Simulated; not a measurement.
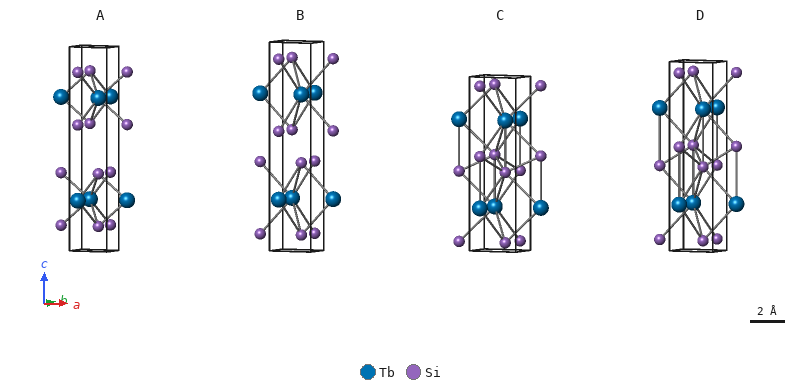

4 geometries from one relaxation of crystalline TbSi$_{2}$ (a generated structure, set up in P6_3/mmc) (coarse preliminary run), in shuffled order. Style: ball-and-stick. Shown: the cell of the calculation, from a free direction.

Level of theory: DFT PBE, scalar-relativistic, plane waves, PAW; 4f electrons in the core of a trivalent norm-conserving potential. Set-up: plane-wave cutoff 690 eV; k-point mesh 6 × 6 × 2; occupations gaussian; smearing width 0.1 eV; no spin polarisation; cell and atoms relaxed; force threshold 0.04 eV/Å; at most 70 steps.

### Order the frames from highest to lowest energy.

A, B, D, C. They are steps 0, 3, 5, 12, at +2853 meV per atom, +616 meV per atom, +147 meV per atom relative to the last. The largest moves relative to the cell, 0.75 Å, are those of Si atoms. Tb stays in place. The volume changes by +30.6 %, with a = b 3.045 → 3.768 Å (+23.7 %), c 12.096 → 10.318 Å (−14.7 %). Some distances before and after: Si–Tb 4.488 → 3.075 Å, Si–Si 3.415 → 2.390 Å, Si–Si 3.045 → 3.768 Å, Tb–Tb 3.045 → 3.768 Å. New bonds form, among them: Si–Si (3.41 → 2.39 Å), Si–Tb (4.49 → 3.07 Å). Among the angles between lasting bonds that change: Si–Tb–Si 83.2° → 87.6°, Si–Tb–Si 80.7° → 77.4°, Tb–Si–Tb 80.7° → 77.4°. The space group stays P6_3/mmc (No. 194). After 10 accepted moves (12 points after the start) the energy has fallen by 2853 meV per atom. The largest force component goes from 8.3 to 0.01 eV/Å. Pressure: 63.16 GPa at the start and 0.12 GPa at the end. At 2 points the geometry stayed and the basis and grid were re-selected for the new cell (energy shift of 21.9 meV per atom at most each time).

The PBE cell relaxation behind this (6 atoms in its input) took 56 s of wall time on one thread of Arm Neoverse V2, with a peak memory of 0.44 GiB. Command: `dft run input.yaml --threads 1 --pin off --max-ram 2560MiB --backend cpu --events-out ev --progress --plain --runs-dir out`. The host was shared with other jobs. The program was a development build.
